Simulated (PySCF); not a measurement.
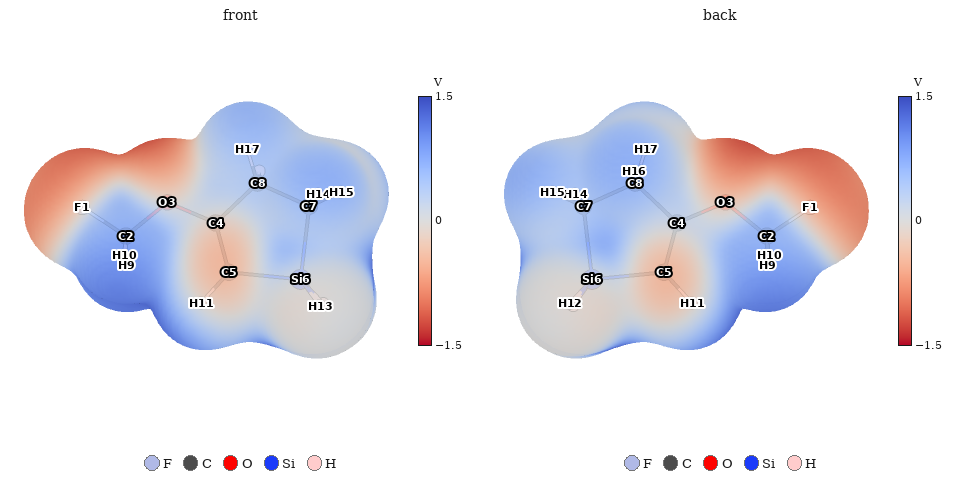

Figure. C$_{5}$H$_{9}$FOSi (SMILES FCOC1=C[SiH2]CC1). The electrostatic potential painted on the density surface at 0.002 e/bohr³, seen from the front and from behind; the colour scale runs from red (negative) to blue (positive).

Geometry: GFN2-xTB.

Theory: PBE0/pcSseg-1, SCF density, gas phase, non-relativistic (PySCF).

The calculation's input:

```
{"job": {"kind": "nmr", "xc": "PBE0", "basis": "pcSseg-1"}, "charge": 0, "multiplicity": 1}
F      3.877076    -0.217244     0.641449
C      2.736209     0.291349     0.120425
O      1.695973    -0.510912     0.557622
C      0.436081    -0.187702     0.144044
C      0.059501     0.822314    -0.642433
Si    -1.790956     0.810155    -0.894570
C     -2.001282    -0.550702     0.427172
C     -0.606595    -1.143498     0.652643
H      2.839553     0.274898    -0.977516
H      2.640637     1.327664     0.485536
H      0.756061     1.527762    -1.061831
H     -2.205538     0.389041    -2.238682
H     -2.458216     2.067636    -0.545514
H     -2.364752    -0.113757     1.356380
H     -2.711037    -1.327679     0.153895
H     -0.494896    -2.084092     0.106923
H     -0.414818    -1.363204     1.704548
```

Launched as:

```sh
OMP_NUM_THREADS=1 python probes_run.py task.json out
```

### Where is the surface potential most negative and most positive?

The most negative region (about −1.1 V, or −25 kcal/mol for a unit charge) lies over O3, the most positive (about +1.2 V, or +28 kcal/mol for a unit charge) over the C, H and Si atoms. O3 is a likely acceptor of a hydrogen bond.

Time and hardware: the PBE0/pcSseg-1 NMR shielding run behind this (17 atoms in its input) needed 68 s (wall time) on one thread of Arm Neoverse N1, with a peak memory of 0.84 GiB. The host was shared with other jobs.
